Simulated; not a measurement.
# Ligand exchange: C3H8AlCl + C2H7NSn → C3H10AlN + C2H5ClSn

Species: C3H8AlCl `C[CH](C)[AlH][Cl]`, singlet; C2H7NSn `C[CH2][Sn][NH2]`, singlet; C3H10AlN `C[CH](C)[AlH][NH2]`, singlet; C2H5ClSn `C[CH2][Sn][Cl]`, singlet. The partners trade Cl for NH2: Al–Cl and Sn–NH2 bonds give way to Al–NH2 and Sn–Cl.

Shapes, held fixed at every level: PBE0-D4/def2-TZVP. Flexible molecules stand in one conformer, not always the lowest. Programs: an electronic-structure code. Electronic energies: no zero-point or thermal term.

```csv
level,kind,ΔE (kJ/mol),less CCSD(T)/def2-TZVPP
SPW92/def2-TZVPP,LDA,-18.0,-3.2
r2SCAN-D4/def2-TZVPP,meta-GGA,-19.1,-4.3
wB97M-V/def2-TZVPP,range-separated hybrid,-20.4,-5.6
wB97X-V/def2-TZVPP,range-separated hybrid,-19.8,-5.0
CCSD(T)/def2-SVP,coupled cluster or CI,-13.7,+1.1
CCSD/def2-TZVPP,coupled cluster or CI,-17.1,-2.3
CCSD(T)/def2-TZVPP,coupled cluster or CI,-14.8,0.0
```

The highest level, CCSD(T)/def2-TZVPP, gives ΔE = -14.8 kJ/mol; the levels span -20.4 to -13.7. The column of differences is taken from that level and isn't an error. No measured value is set beside it here. For atoms past krypton def2 sets carry core potentials with scalar relativity. Correlated rows may include outer-core shells of Sn, which these sets cover unevenly.

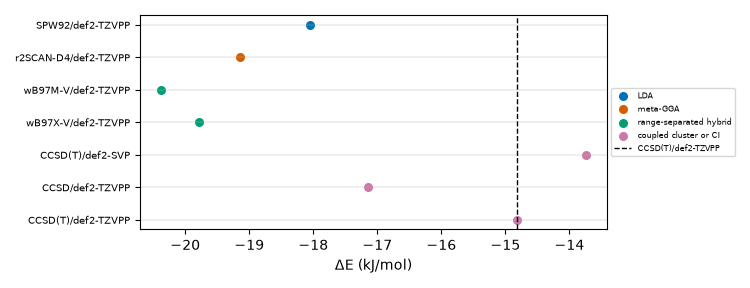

The values of the table, level by level.

Time and hardware: 27 timed runs behind this (inputs of 9 to 15 atoms) needed 1.2 s to 3.3 min of wall time each (median 9 s), on 2 to 4 threads of various AMD EPYC and Arm Neoverse processors (where recorded), plus one NVIDIA H100 GPU for 6 of the runs. Some hosts and some GPUs were shared with other jobs. The program was a development build.
